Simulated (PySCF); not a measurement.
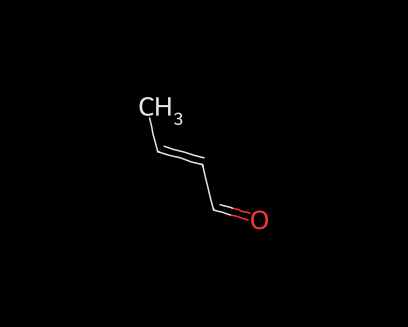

The drawing above gives the connectivity. The geometry was computed by an optimisation with PBE0-D3(BJ)/def2-SVP. No frequency run is at hand to confirm it as a minimum.

What does the molecule look like in three dimensions?

It has 11 atoms: 4 carbon, 6 hydrogen and 1 oxygen (C₄H₆O). Its SMILES string is `C/C=C/C=O`. It has no ring. Among its groups: aldehyde, alkene. Coordination: 1 C tetrahedral; 3 C trigonal planar.

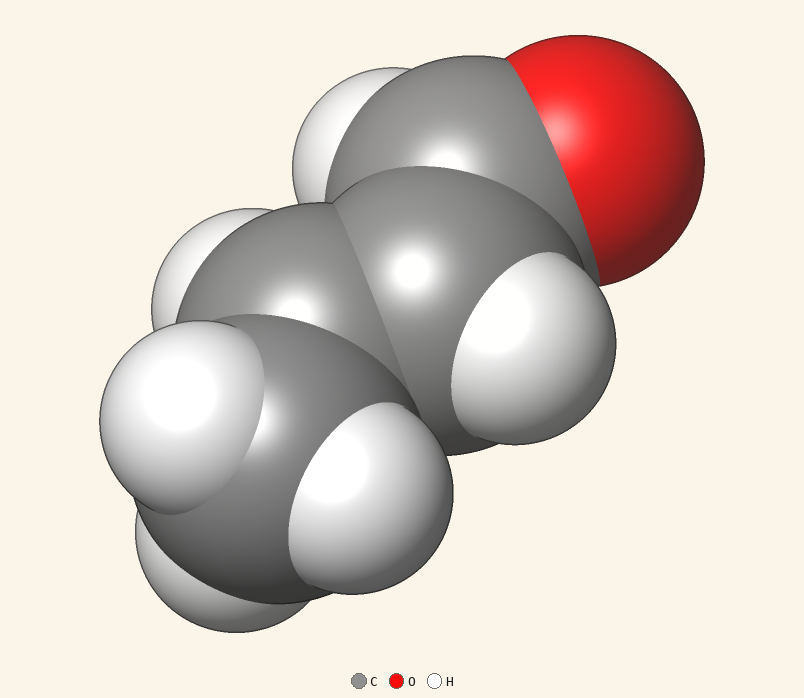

Time and hardware: the PBE0-D3(BJ)/def2-SVP geometry optimisation behind this (11 atoms in its input) took 21 s (wall time) on one thread (processor not recorded).
